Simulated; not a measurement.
```xyz
25

Ga   -0.3738   -0.3608    0.3526
S    -0.4037   -0.0185    2.7492
C     1.2624    0.2743    2.5202
O     1.9622    0.5590    3.6050
C     3.3657    0.8036    3.4882
S     1.9606    0.1979    0.9648
H     3.7155    1.0118    4.5058
H     3.8736   -0.0817    3.0761
H     3.5487    1.6667    2.8299
S    -2.7685   -0.3496   -0.0015
C    -2.5078    1.3101   -0.3047
O    -3.5790    2.0290   -0.5929
C    -3.4358    3.4292   -0.8423
S    -0.9391    1.9785   -0.2326
H    -4.4472    3.7981   -1.0479
H    -3.0107    3.9316    0.0399
H    -2.7773    3.5968   -1.7084
S    -0.0605   -2.7608    0.3769
C     0.2698   -2.5272   -1.2816
O     0.5592   -3.6115   -1.9800
C     0.8379   -3.4910   -3.3768
S     0.2230   -0.9678   -1.9737
H     1.0449   -4.5091   -3.7262
H    -0.0312   -3.0685   -3.9037
H     1.7113   -2.8402   -3.5364
```

Geometry: r2SCAN-D4/def2-SVP.

Level of theory: RKS PBE0-D4/def2-TZVP.

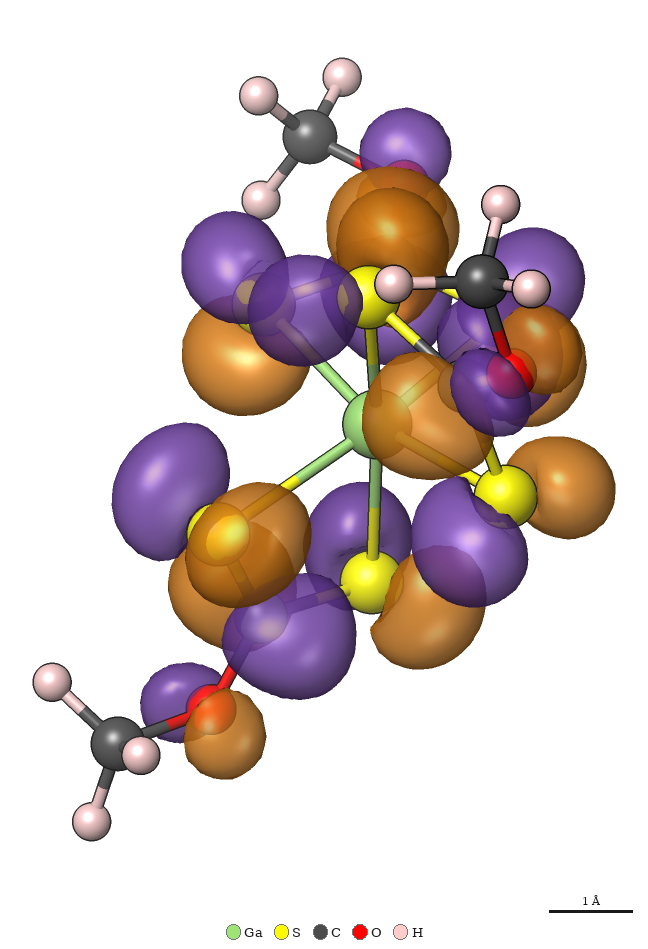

C6H9GaO3S6 (Ga(S2COMe)3). The LUMO at ±0.08 Å⁻³ᐟ² (orange and purple are the two phases), seen at an oblique angle.

Q: Describe this orbital and give its energy.

A: It lies mainly on C3 (about 10 %), C11 (about 10 %), C19 (about 10 %), S14 (about 10 %), S22 (about 10 %) and S6 (about 10 %). Its energy is −1.49 eV.

The PBE0-D4/def2-TZVP single point behind this (25 atoms in its input) needed 4.3 s of wall time on one NVIDIA H100 GPU, with 2 threads of AMD EPYC 7R13. The command was `dft run in.yaml --threads 2 --pin off --events-out ev --progress --plain --max-ram 20480MiB --backend cuda --devices 0, --max-vram 18GiB`. The host and GPU were shared, and the program was a development build.
